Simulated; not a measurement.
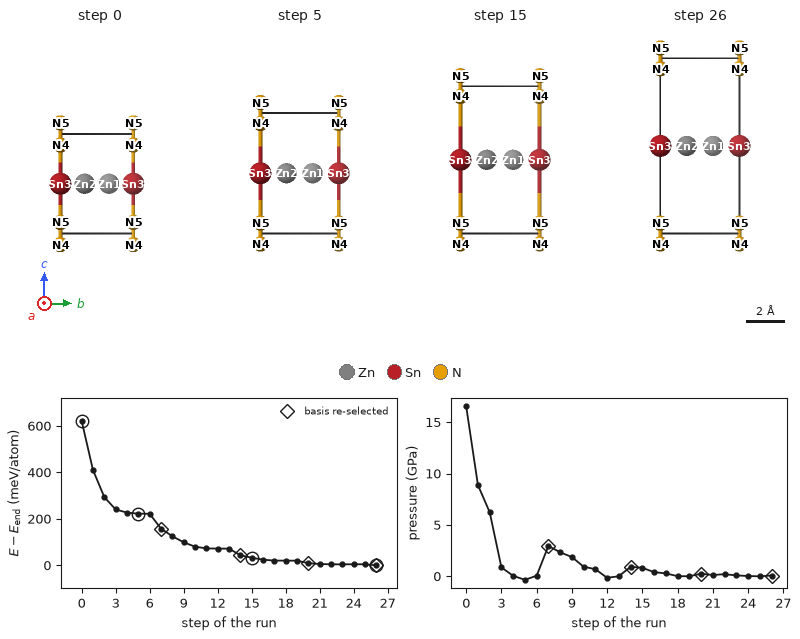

Frames of a relaxation of a crystal of Zn2SnN2 (a generated structure, set up in P6/mmm) (coarse preliminary run), marked on the history of the run. A ball-and-stick model of the cell of the calculation, seen along the a axis.

Theory: DFT PBE, scalar-relativistic, plane waves, PAW. Settings: plane-wave cutoff 420 eV; k-point mesh 6 × 6 × 4; occupations gaussian; smearing width 0.1 eV; no spin polarisation; cell and atoms relaxed; force threshold 0.04 eV/Å; at most 70 steps.

Question: Describe the path.

Answer: The energy falls by 622 meV per atom in 22 accepted moves (26 points after the start). The largest force component goes from 4.4 to 0.039 eV/Å. Pressure: 16.54 GPa at the start and 0.08 GPa at the end. At 4 points the geometry stayed and the basis and grid were re-selected for the new cell (energy shift of 63.9 meV per atom at most each time). The largest moves relative to the cell, 0.48 Å, are those of N4 and N5. N5 goes along −c. Zn and Sn stay in place. The drawn cell changes as follows: a = b 4.470 → 4.847 Å (+8.4 %), c 5.286 → 9.300 Å (+75.9 %); the volume changes by +106.9 %. Some distances before and after: Sn3–N4 2.055 → 4.099 Å, Zn1–Sn3 2.581 → 2.798 Å, N4–N5 1.177 → 1.102 Å. Bonds break, among them: Sn3–N4 (2.05 → 4.10 Å), Sn3–N5 (2.05 → 4.10 Å). The space group stays P6/mmm (No. 191). Cost: 5.9 min on 1 thread of Intel(R) Xeon(R) Processor @ 2.50GHz (Skylake/Cascade Lake), with other jobs on the host, peak memory 0.51 GiB. From step 0 to 5: N atoms move most (0.16 Å), volume +39.7 %, energy −399 meV per atom. From step 5 to 15: N atoms move most (0.13 Å), volume +25.1 %, energy −190 meV per atom. From step 15 to 26: N atoms move most (0.10 Å), volume +18.4 %, energy −32.7 meV per atom.

```tsv
step	E − E(0), meV/atom	largest force component, eV/Å	pressure, GPa	volume, Å³/atom	note
0	0.00	4.3973	16.54	18.292	
1	-211.51	2.4375	8.88	20.207	
2	-327.94	1.0947	6.24	22.211	
3	-381.17	1.2985	0.87	24.285	
4	-394.75	0.7384	0.05	25.500	
5	-399.31	0.2736	-0.34	25.550	
6	-399.65	0.0338	0.06	25.446	
7	-463.57	0.3836	2.96	25.446	same geometry, new basis
8	-496.25	0.1935	2.34	26.684	
9	-522.44	0.7128	1.88	28.020	
10	-541.15	0.2536	0.94	29.155	
11	-548.81	0.9503	0.69	30.323	
12	-549.46	0.1444	-0.14	30.896	
13	-549.72	0.0093	0.01	30.793	
14	-577.64	0.2369	0.93	30.793	same geometry, new basis
15	-588.90	0.7868	0.83	31.958	
16	-597.12	0.2499	0.41	33.051	
17	-601.20	0.3572	0.28	34.041	
18	-601.26	0.1651	0.02	34.956	
19	-601.51	0.0023	0.00	34.835	
20	-612.31	0.0917	0.25	34.835	same geometry, new basis
21	-615.77	0.1887	0.13	35.795	
22	-617.23	0.3528	0.21	36.864	
23	-617.39	0.0965	0.09	37.252	
24	-616.96	0.1046	0.03	37.862	
25	-616.99	0.0002	0.00	37.841	
26	-621.64	0.0392	0.08	37.841	same geometry, new basis
```

Limits of the set-up: layers or molecules are held without a dispersion correction, so their spacing is unreliable.
